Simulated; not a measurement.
# Transmission over the surface Brillouin zone: Sc(0001) / two layers of Hf(0001) / Sc(0001)

Electrons pass Sc(0001) / two layers of Hf(0001) / Sc(0001) along the stacking direction (PBE). Each point is one wave vector in the plane, which is kept on the way through; one spin is counted, at −0.02 eV from the Fermi level. The mesh has 16 × 16 points. All parts share one lattice in the plane, so those that would have another are stretched or squeezed there. The atoms stand where they were built, without relaxation. Spin–orbit coupling is left out.

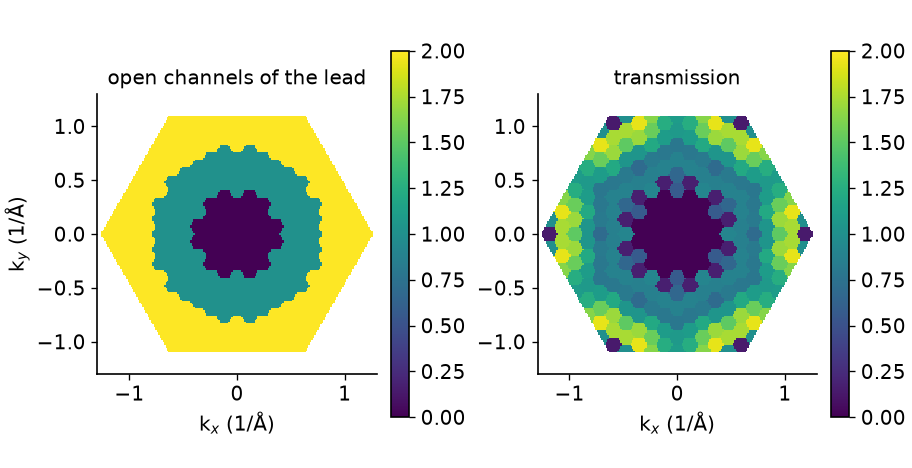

Averaged over the zone the lead offers 1.41 channels a cell and 0.95 passes, 67 %. Over 12 % of the zone the lead has no channel at this energy, so nothing can pass there.

Values given without a source come from calculations.

Cost of the run (SCF and transmission, PBE, HfSc4, 10 atoms, k-mesh 11×11×1, cutoff 420 eV): 4 min of wall time on 1 thread of Arm Neoverse N1, shared host.
